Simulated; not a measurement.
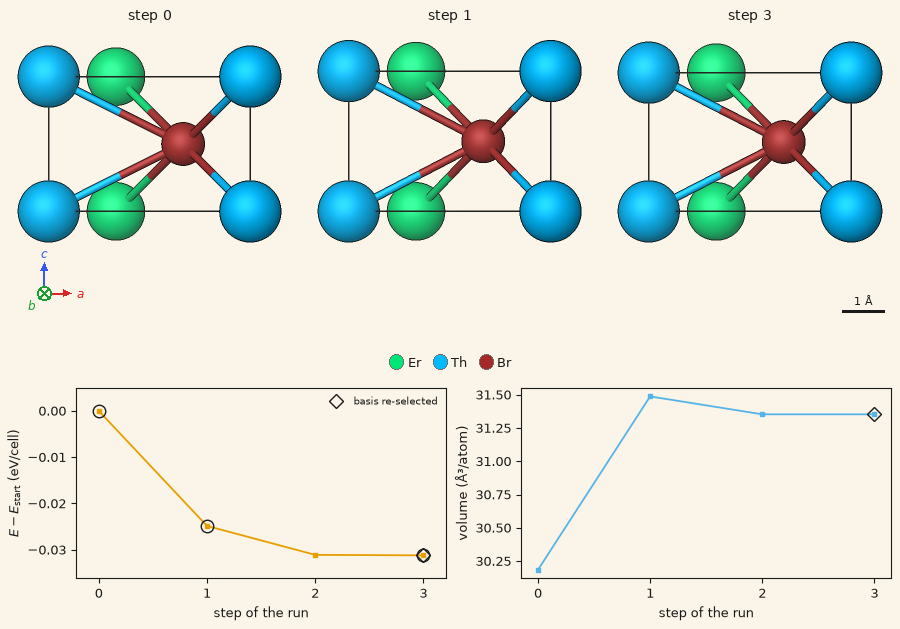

Frames of a relaxation of solid ErThBr (a generated structure, set up in P-6m2) (coarse preliminary run), marked on the history of the run. Style: ball-and-stick. Shown: the cell of the calculation, along the b axis.

The calculation used an electronic-structure code, DFT PBE, scalar-relativistic, plane waves, PAW; 4f electrons in the core of a trivalent norm-conserving potential. Settings: plane-wave cutoff 770 eV; k-point mesh 6 × 6 × 6; occupations gaussian; smearing width 0.1 eV; no spin polarisation; cell and atoms relaxed; force threshold 0.04 eV/Å; at most 70 steps.

Q: Describe the path.

A: The energy falls by 31.2 meV per cell of the calculation in 2 accepted moves (3 points after the start). All forces vanish by symmetry, so only the cell relaxes. The pressure goes from 1.63 to 0.03 GPa. At 1 point the geometry stayed and the basis and grid were re-selected for the new cell (energy shift of 0.1 meV per cell of the calculation at most each time). The atoms keep their places relative to the cell (all moves are under 0.005 Å). The volume changes by +3.9 %, with a = b 5.652 → 5.677 Å (+0.5 %), c 3.273 → 3.370 Å (+2.9 %). Among the contacts that change: Er–Er 3.273 → 3.370 Å, Th–Th 3.273 → 3.370 Å, Br–Er 3.651 → 3.685 Å, Br–Th 3.651 → 3.685 Å. The space group stays P-6m2 (No. 187). The run took 42 s on 1 thread of Arm Neoverse V2, on a shared host, peak memory 0.44 GiB. Energy changes below include the shifts from bases selected anew. From step 0 to 1: volume +4.3 %, energy −24.8 meV per cell of the calculation. From step 1 to 3: volume −0.4 %, energy −6.4 meV per cell of the calculation.
